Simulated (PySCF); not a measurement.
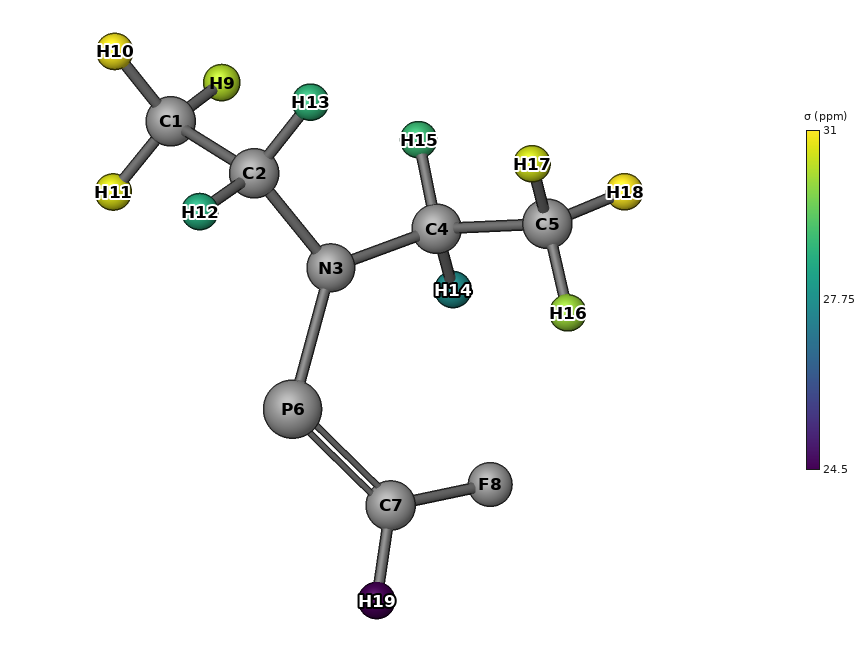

Atoms are coloured by their isotropic NMR shieldings (H only, the others grey). Computed geometry: GFN2-xTB optimisation. No frequency run is at hand to confirm it as a minimum. Properties computed with GIAO PBE0/pcSseg-1 NMR shielding, non-relativistic, gas phase (PySCF 2.14.0).

List the isotropic NMR shieldings of the H atoms.

```tsv
atom	σ (ppm)
H9	30.27
H10	30.91
H11	30.68
H12	28.58
H13	28.78
H14	27.72
H15	28.92
H16	30.04
H17	30.57
H18	30.96
H19	24.50
```

The geometry is semi-empirical. Around P such bond lengths and angles can be off by a tenth of an ångström or more and by several degrees, and values that hang on the shape move with them.

Time and hardware: the PBE0/pcSseg-1 NMR shielding run behind this (19 atoms in its input) took 2 min of wall time on one thread (processor not recorded).
